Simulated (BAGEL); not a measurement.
# triplet BSiH6O−: levels of theory compared

We compute a comparison of 4 runs (UHF/STO-3G, UHF/3-21G, ROHF/6-31G*, ROHF/def2-SVPD) of triplet BSiH6O−. 

Program for the calculation: BAGEL 1.2.2.

3 further runs of the same task are left out: 2 that didn't finish, 1 set aside as unsound or not needed. Runs told in other sessions of the task aren't counted.

### 1 The molecule

BSiH6O− has 9 atoms, charge -1, and is taken as a triplet. SMILES of the parent species: `[BH3-]O[SiH3]`. The coordinates come from a GFN2-xTB relaxation. That shape belongs to the parent species and isn't relaxed for this state.

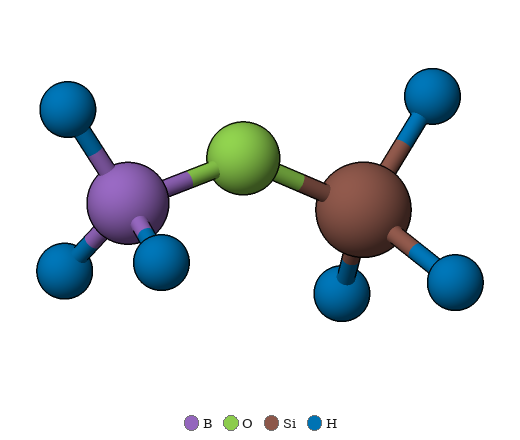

The structure, seen from a chosen angle (boron purple, oxygen green, silicon brown, hydrogen blue).

### 2 The energy at UHF/STO-3G (density fitting with qzvpp-jkfit) (run 1)

The input, input.json:

```json
{ "bagel": [

{
  "title": "molecule",
  "basis": "sto-3g",
  "df_basis": "qzvpp-jkfit",
  "angstrom": true,
  "geometry": [
    { "atom": "B", "xyz": [      -0.667570,       1.032230,      -0.868430 ] },
    { "atom": "O", "xyz": [       0.417070,       0.150870,      -0.319530 ] },
    { "atom": "Si", "xyz": [       0.662910,      -0.934770,       0.764320 ] },
    { "atom": "H", "xyz": [      -1.572440,       0.335800,      -1.295160 ] },
    { "atom": "H", "xyz": [      -0.178010,       1.691880,      -1.764450 ] },
    { "atom": "H", "xyz": [      -1.082030,       1.757900,       0.019310 ] },
    { "atom": "H", "xyz": [       2.090500,      -1.320000,       0.639400 ] },
    { "atom": "H", "xyz": [      -0.126890,      -2.190450,       0.644590 ] },
    { "atom": "H", "xyz": [       0.456470,      -0.523470,       2.179950 ] }
  ]
},

{ "title": "uhf", "charge": -1, "nopen": 2 },

{ "title": "print", "file": "orbitals.molden", "orbitals": true }

]}
```

Run with:

```sh
$ BAGEL_NUM_THREADS=1 BAGEL input.json > input.out
```

What it wrote:

```text
* using 1 threads per process

  ===============================================================
  ===============================================================

  *** Geometry ***

  { "atom" : "B", "xyz" : [     -1.261524,      1.950632,     -1.641095 ] },
  { "atom" : "O", "xyz" : [      0.788148,      0.285103,     -0.603824 ] },
  { "atom" : "Si", "xyz" : [      1.252718,     -1.766459,      1.444355 ] },
  { "atom" : "H", "xyz" : [     -2.971481,      0.634570,     -2.447498 ] },
  { "atom" : "H", "xyz" : [     -0.336390,      3.197190,     -3.334327 ] },
  { "atom" : "H", "xyz" : [     -2.044740,      3.321950,      0.036491 ] },
  { "atom" : "H", "xyz" : [      3.950472,     -2.494438,      1.208291 ] },
  { "atom" : "H", "xyz" : [     -0.239787,     -4.139351,      1.218099 ] },
  { "atom" : "H", "xyz" : [      0.862603,     -0.989215,      4.119508 ] },

  Number of auxiliary basis functions:      388

  Since a DF basis is specified, we compute 2- and 3-index integrals:
    o Being stored without compression. Storage requirement is 0.002 GB

  Number of basis functions:       25
  Number of electrons      :       33

    * METHOD: MOLECULE                             0.13

  *** Open-shell HF ***

  === Nuclear Repulsion ===
   108.5475843235

      * DIIS with orbital gradients will be used.

  === UHF iteration (sto-3g) ===
      0       -386.73578364          0.03613629           0.03
      1       -386.85016649          0.01910898           0.03
      2       -386.89117713          0.00881377           0.02
      3       -386.90157207          0.00449923           0.02
      4       -386.90799954          0.00093446           0.02
      5       -386.90844578          0.00042683           0.02
[... 17 lines of this table left out ...]
     23       -386.90905854          0.00000001           0.03
     24       -386.90905854          0.00000001           0.03
    * SCF iteration converged.

    * S^2 (UHF) is 2.0070

    * Permanent dipole moment:
           (   -1.075653,     0.884570,    -0.556251) a.u.

    * METHOD: UHF                                  0.76

    * METHOD: PRINT                                0.00

  ===============================================================
```

Wall time 1.2 s (1 thread of Intel Xeon Platinum 8259CL at 2.50GHz (Skylake/Cascade Lake), shared host); peak memory 0.081 GiB.

### 3 The energy at UHF/3-21G (density fitting with qzvpp-jkfit) (run 2)

The input, input.json:

```json
{ "bagel" : [

{
  "title" : "molecule",
  "basis" : "3-21g",
  "df_basis" : "qzvpp-jkfit",
  "angstrom" : true,
  "geometry" : [
    { "atom" : "B", "xyz" : [   -0.667570,    1.032230,   -0.868430 ] },
    { "atom" : "O", "xyz" : [    0.417070,    0.150870,   -0.319530 ] },
    { "atom" : "Si", "xyz" : [    0.662910,   -0.934770,    0.764320 ] },
    { "atom" : "H", "xyz" : [   -1.572440,    0.335800,   -1.295160 ] },
    { "atom" : "H", "xyz" : [   -0.178010,    1.691880,   -1.764450 ] },
    { "atom" : "H", "xyz" : [   -1.082030,    1.757900,    0.019310 ] },
    { "atom" : "H", "xyz" : [    2.090500,   -1.320000,    0.639400 ] },
    { "atom" : "H", "xyz" : [   -0.126890,   -2.190450,    0.644590 ] },
    { "atom" : "H", "xyz" : [    0.456470,   -0.523470,    2.179950 ] }
  ]
},
{ "title" : "uhf", "charge" : -1, "nopen" : 2 },
{ "title" : "print", "file" : "orbitals.molden", "orbitals" : true }

]}
```

Run with:

```sh
$ BAGEL_NUM_THREADS=1 BAGEL input.json > input.out
```

What it wrote:

```text
* using 1 threads per process

  ===============================================================
  ===============================================================

  *** Geometry ***

  { "atom" : "B", "xyz" : [     -1.261524,      1.950632,     -1.641095 ] },
  { "atom" : "O", "xyz" : [      0.788148,      0.285103,     -0.603824 ] },
  { "atom" : "Si", "xyz" : [      1.252718,     -1.766459,      1.444355 ] },
  { "atom" : "H", "xyz" : [     -2.971481,      0.634570,     -2.447498 ] },
  { "atom" : "H", "xyz" : [     -0.336390,      3.197190,     -3.334327 ] },
  { "atom" : "H", "xyz" : [     -2.044740,      3.321950,      0.036491 ] },
  { "atom" : "H", "xyz" : [      3.950472,     -2.494438,      1.208291 ] },
  { "atom" : "H", "xyz" : [     -0.239787,     -4.139351,      1.218099 ] },
  { "atom" : "H", "xyz" : [      0.862603,     -0.989215,      4.119508 ] },

  Number of auxiliary basis functions:      388

  Since a DF basis is specified, we compute 2- and 3-index integrals:
    o Being stored without compression. Storage requirement is 0.006 GB

  Number of basis functions:       43
  Number of electrons      :       33

    * METHOD: MOLECULE                             0.14

  *** Open-shell HF ***

  === Nuclear Repulsion ===
   108.5475843235

      * DIIS with orbital gradients will be used.

  === UHF iteration (3-21g) ===
      0       -389.45809472          0.05723328           0.04
      1       -389.53980772          0.05124663           0.05
      2       -389.58856339          0.04037369           0.05
      3       -389.65181653          0.00572064           0.06
      4       -389.66198114          0.00467799           0.05
      5       -389.67212288          0.00210290           0.05
[... 27 lines of this table left out ...]
     33       -389.67444787          0.00000001           0.04
     34       -389.67444787          0.00000000           0.06
    * SCF iteration converged.

    * S^2 (UHF) is 2.0132

    * Permanent dipole moment:
           (   -0.336959,     0.097250,     0.018517) a.u.

    * METHOD: UHF                                  1.75

    * METHOD: PRINT                                0.01

  ===============================================================
```

It took 2.2 s on 1 thread of Intel Xeon Platinum 8259CL at 2.50GHz (Skylake/Cascade Lake), shared host; peak memory 0.081 GiB.

Run 3 isn't shown in full; the table further down has it.

### 4 The energy at ROHF/def2-SVPD (density fitting with qzvpp-jkfit) (run 4)

The input, calc.json:

```json
{ "bagel": [

{
  "title": "molecule",
  "basis": "def2-svpd.json",
  "df_basis": "qzvpp-jkfit",
  "angstrom": "true",
  "geometry": [
    { "atom": "B", "xyz": [      -0.667570,       1.032230,      -0.868430 ] },
    { "atom": "O", "xyz": [       0.417070,       0.150870,      -0.319530 ] },
    { "atom": "Si", "xyz": [       0.662910,      -0.934770,       0.764320 ] },
    { "atom": "H", "xyz": [      -1.572440,       0.335800,      -1.295160 ] },
    { "atom": "H", "xyz": [      -0.178010,       1.691880,      -1.764450 ] },
    { "atom": "H", "xyz": [      -1.082030,       1.757900,       0.019310 ] },
    { "atom": "H", "xyz": [       2.090500,      -1.320000,       0.639400 ] },
    { "atom": "H", "xyz": [      -0.126890,      -2.190450,       0.644590 ] },
    { "atom": "H", "xyz": [       0.456470,      -0.523470,       2.179950 ] }
  ]
},

{
  "title": "rohf",
  "charge": -1,
  "nopen": 2
},

{
  "title": "print",
  "file": "orbitals.molden",
  "orbitals": "true"
}

]}
```

The basis set def2-SVPD is read from a file made from the Basis Set Exchange's data (not shown).

Run with:

```sh
$ BAGEL_NUM_THREADS=1 BAGEL calc.json > calc.out
```

What it wrote:

```text
* using 1 threads per process

  ===============================================================
  ===============================================================

  *** Geometry ***

  { "atom" : "B", "xyz" : [     -1.261524,      1.950632,     -1.641095 ] },
  { "atom" : "O", "xyz" : [      0.788148,      0.285103,     -0.603824 ] },
  { "atom" : "Si", "xyz" : [      1.252718,     -1.766459,      1.444355 ] },
  { "atom" : "H", "xyz" : [     -2.971481,      0.634570,     -2.447498 ] },
  { "atom" : "H", "xyz" : [     -0.336390,      3.197190,     -3.334327 ] },
  { "atom" : "H", "xyz" : [     -2.044740,      3.321950,      0.036491 ] },
  { "atom" : "H", "xyz" : [      3.950472,     -2.494438,      1.208291 ] },
  { "atom" : "H", "xyz" : [     -0.239787,     -4.139351,      1.218099 ] },
  { "atom" : "H", "xyz" : [      0.862603,     -0.989215,      4.119508 ] },

  Number of auxiliary basis functions:      388

  Since a DF basis is specified, we compute 2- and 3-index integrals:
    o Being stored without compression. Storage requirement is 0.041 GB

  Number of basis functions:      115
  Number of electrons      :       33

    * METHOD: MOLECULE                             0.26

  *** Open-shell HF ***

  === Nuclear Repulsion ===
   108.5475843235

      * DIIS with orbital gradients will be used.

  === ROHF iteration (def2-svpd.json) ===
      0       -391.13881349          0.04666973           0.16
      1       -391.16647587          0.05788165           0.18
      2       -391.21366572          0.04640203           0.15
      3       -391.60164116          0.00719010           0.15
      4       -391.61673653          0.00311007           0.14
      5       -391.62380894          0.00252373           0.15
[... 66 lines of this table left out ...]
     72       -391.63675392          0.00000001           0.15
     73       -391.63675392          0.00000001           0.15
    * SCF iteration converged.

    * S^2 (ROHF) is 2.0000

    * Permanent dipole moment:
           (   -0.299860,    -0.001591,     0.110740) a.u.

    * METHOD: ROHF                                11.59

    * METHOD: PRINT                                0.03

  ===============================================================
```

Wall time 12 s (1 thread of Intel Xeon Platinum 8259CL at 2.50GHz (Skylake/Cascade Lake), shared host); peak memory 0.12 GiB.

### 5 The series

```
run                                                                level  energy (Eh)   ⟨S²⟩  wall time
  1                        UHF/STO-3G (density fitting with qzvpp-jkfit)  -386.909059  2.007      1.2 s
  2                         UHF/3-21G (density fitting with qzvpp-jkfit)  -389.674448  2.013      2.2 s
  3  ROHF/6-31G* (density fitting with qzvpp-jkfit, spherical functions)  -391.759917  2.000      2.6 s
  4                    ROHF/def2-SVPD (density fitting with qzvpp-jkfit)  -391.636754  2.000       12 s
```

### 6 Outcome

| quantity | value |
| --- | --- |
| run 4: total energy | -391.63675 Eh |
| run 4: ⟨S²⟩ | 2.000 |

In run 1 the basis is minimal, so the values are rough. All runs together took 18 s, the longest 12 s.
